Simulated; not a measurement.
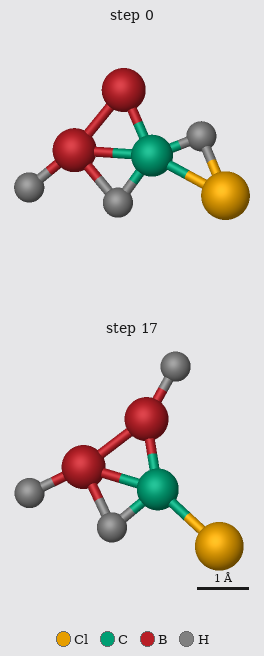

The structure of CH3B2Cl before (top) and after (bottom) a relaxation, at one scale.

The picture is a ball-and-stick view, seen at a tilt.



Computed with RKS PBE-D4/def2-SVP.

Input
```yaml
crystal:
  periodic: [false, false, false]
  atoms:
    - {symbol: Cl, position_ang: [-1.857589, -0.734980, -1.259850]}
    - {symbol: C, position_ang: [-0.530958, -0.146086, -0.319321]}
    - {symbol: B, position_ang: [-0.131795, 0.948943, 0.533267]}
    - {symbol: B, position_ang: [0.946373, -0.157143, 0.310365]}
    - {symbol: H, position_ang: [0.228067, -1.004808, -0.522227]}
    - {symbol: H, position_ang: [-1.553415, 0.105576, -0.197471]}
    - {symbol: H, position_ang: [1.902085, -0.862122, 0.283718]}
basis:
  gaussian: {orbitals: def2-SVP}
hamiltonian: {xc: pbe, dispersion: d4}
relax: {f_tol: 0.03, max_steps: 250}
```

Launched with:
```bash
dft run in.yaml --threads 2 --pin off --events-out ev --progress --plain --max-ram 4352MiB
```

> What changed between the two?

The energy falls by 633.9 kJ/mol in 17 geometry steps. Largest force component: 10 eV/Å at the start, 0.027 eV/Å at the end. The atom that moves furthest after the best rigid fit is H6 (1.75 Å). By element the largest moves are H 1.75 Å, Cl 0.77 Å, B 0.56 Å, C 0.43 Å. Some distances before and after: Cl1–H6 1.388 → 3.813 Å, C2–H6 1.060 → 2.512 Å, B3–H6 1.807 → 1.199 Å, Cl1–C2 1.730 → 1.755 Å. New bonds form: B3–H6 (1.81 → 1.20 Å). Bonds break: C2–H6 (1.06 → 2.51 Å), Cl1–H6 (1.39 → 3.81 Å). The run took 18 s on 2 threads of Arm Neoverse V2, with other jobs on the host.
